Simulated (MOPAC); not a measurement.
## Run report: C2H4InNO, optimise calculation

The run: optimise calculation of C2H4InNO. Method and program: PM6-D3H4, closed shell, dispersion D3H4, COSMO solvent ethanol (MOPAC 23.2.5).

The run did not end well. The geometry comes from this level: GFN2-xTB.

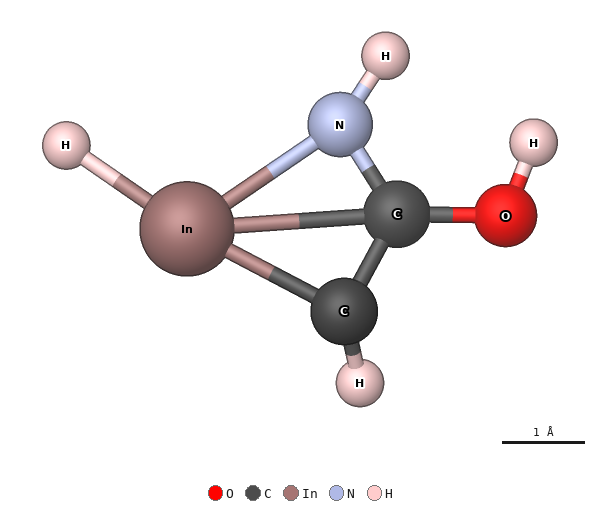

*The structure as given in the input (ball-and-stick view, seen on its broad side). Sticks mark near contacts.*

Input file (job.mop)
```
PM6-D3H4 CYCLES=30 ITRY=1 PL EF EPS=24.9 AUX(PRECISION=6) T=10M THREADS=1
C2H4InNO charge 0

O     0.000000  0    0.000000  0    0.000000  0   0   0   0
C     1.343782  1    0.000000  0    0.000000  0   1   0   0
C     1.414268  1  117.815040  1    0.000000  0   2   1   0
In    2.202876  1   88.915030  1 -176.957240  1   3   2   1
N     1.312337  1  122.280940  1  173.287040  1   2   1   3
H     0.967671  1  110.643510  1    3.974420  1   1   2   5
H     1.086903  1  117.176520  1  130.657200  1   3   2   5
H     1.833243  1  109.610240  1 -172.518410  1   4   5   2
H     1.018481  1  114.612740  1   -5.075110  1   5   2   1
```

Machine: 1 thread of Intel Xeon (Granite Rapids), 192 GiB of memory available, shared host.

Launch command:
```bash
mopac job.mop
```

What the program printed
```
MOPAC v23.2.5
PM6-D3H4 CALCULATION RESULTS

 *  PM6-D3H4   - CORRECT DISPERSION AND HYDROGEN BOND TERMS USING THE D3H4 METHOD
 *  EPS=24.9   - USE COSMO IMPLICIT SOLVATION MODEL
 *  EF         - USE EF ROUTINE FOR MINIMUM SEARCH
 *  THREADS=1  - MULTI-THREADING NOT USED
 *  CYCLES=    - DO A MAXIMUM OF 30 STEPS
 *  ITRY=      - DO A MAXIMUM OF     1 ITERATIONS FOR SCF
 *  AUX        - OUTPUT AUXILIARY INFORMATION
 *  PL         - MONITOR CONVERGENCE IN DENSITY MATRIX
PM6-D3H4 CYCLES=30 ITRY=1 PL EF EPS=24.9 AUX(PRECISION=6) T=10M THREADS=1
 C2H4InNO charge 0

  ATOM    CHEMICAL      BOND LENGTH      BOND ANGLE     TWIST ANGLE
 NUMBER    SYMBOL       (ANGSTROMS)      (DEGREES)       (DEGREES)
   (I)                     NA:I           NB:NA:I       NC:NB:NA:I       NA    NB    NC
     1       O          0.00000000       0.0000000       0.0000000        0     0     0
     2       C          1.34378200  *    0.0000000       0.0000000        1     0     0
     3       C          1.41426800  *  117.8150400  *    0.0000000        2     1     0
     4      In          2.20287600  *   88.9150300  * -176.9572400  *     3     2     1
     5       N          1.31233700  *  122.2809400  *  173.2870400  *     2     1     3
     6       H          0.96767100  *  110.6435100  *    3.9744200  *     1     2     5
     7       H          1.08690300  *  117.1765200  *  130.6572000  *     3     2     5
     8       H          1.83324300  *  109.6102400  * -172.5184100  *     4     5     2
     9       H          1.01848100  *  114.6127400  *   -5.0751100  *     5     2     1

          CARTESIAN COORDINATES

    NO.       ATOM           X           Y           Z

     1         O          0.0000      0.0000      0.0000
     2         C          1.3438      0.0000      0.0000
     3         C          2.0037      1.2509      0.0000
     4        In          3.9295      0.1877     -0.1169
     5         N          2.0447     -1.1019      0.1297
     6         H         -0.3412     -0.8898      0.1679
     7         H          1.7555      1.9431     -0.8003
     8         H          5.4034     -0.8949     -0.2442
     9         H          1.4914     -1.9377      0.3105

           Empirical Formula: C2 H4 N O In  =     9 atoms

      MOLECULAR POINT GROUP   :   C1

      RHF CALCULATION, NO. OF DOUBLY OCCUPIED LEVELS = 13

          Geometry optimization using EF

          """""""""""""UNABLE TO ACHIEVE SELF-CONSISTENCE

          DELTAE=   0.0000E+00     DELTAP=   0.1000E+01

 -------------------------------------------------------------------------------
 PM6-D3H4 CYCLES=30 ITRY=1 PL EF EPS=24.9 AUX(PRECISION=6) T=10M THREADS=1
 C2H4InNO charge 0

     A FAILURE HAS OCCURRED, TREAT RESULTS WITH CAUTION!!
      ++++----**** FAILED TO ACHIEVE SCF. ****----++++

                              PM6-D3H4 CALCULATION

 FOR SOME REASON THE SCF CALCULATION FAILED.

 THE RESULTS WOULD BE MEANINGLESS, SO WILL NOT BE PRINTED.
 TRY TO FIND THE REASON FOR THE FAILURE BY USING 'PL'.

 CHECK YOUR GEOMETRY AND ALSO TRY USING SHIFT OR PULAY.

 CLOSED-SHELL ORGANIC MOLECULES SHOULD HAVE GOOD SCF CONVERGENCE,
 CHECK THEIR TOTAL CHARGE WITH THE 'LEWIS' KEYWORD,
 AND CHECK THEIR PROTONATION WITH THE 'ADD-H' KEYWORD.

  ATOM    CHEMICAL      BOND LENGTH      BOND ANGLE     TWIST ANGLE
 NUMBER    SYMBOL       (ANGSTROMS)      (DEGREES)       (DEGREES)
   (I)                     NA:I           NB:NA:I       NC:NB:NA:I       NA    NB    NC
     1       O          0.00000000       0.0000000       0.0000000        0     0     0
     2       C          1.34378200  *    0.0000000       0.0000000        1     0     0
     3       C          1.41426800  *  117.8150400  *    0.0000000        2     1     0
     4      In          2.20287600  *   88.9150300  * -176.9572400  *     3     2     1
     5       N          1.31233700  *  122.2809400  *  173.2870400  *     2     1     3
     6       H          0.96767100  *  110.6435100  *    3.9744200  *     1     2     5
     7       H          1.08690300  *  117.1765200  *  130.6572000  *     3     2     5
     8       H          1.83324300  *  109.6102400  * -172.5184100  *     4     5     2
     9       H          1.01848100  *  114.6127400  *   -5.0751100  *     5     2     1

          THE SCF CALCULATION FAILED.

          UNABLE TO ACHIEVE SELF-CONSISTENCE

 *                                                                            *
 *     Error and normal termination messages reported in this calculation     *
 *                                                                            *
 * THE SCF CALCULATION FAILED.                                                *
 * UNABLE TO ACHIEVE SELF-CONSISTENCE                                         *
 * JOB ENDED NORMALLY                                                         *
 *                                                                            *

 TOTAL JOB TIME:             0.01 SECONDS

 == MOPAC DONE ==
```

Outcome

```csv
quantity,value
outcome,not converged
basis functions,24
peak memory,0.11 GiB
```

What went wrong

Some settings of this run were drawn to be unusual or wrong. The run did not converge. Its last values are not results. Notes on the run: THE SCF CALCULATION FAILED; UNABLE TO ACHIEVE SELF-CONSISTENCE; A FAILURE HAS OCCURRED, TREAT RESULTS WITH CAUTION!!.
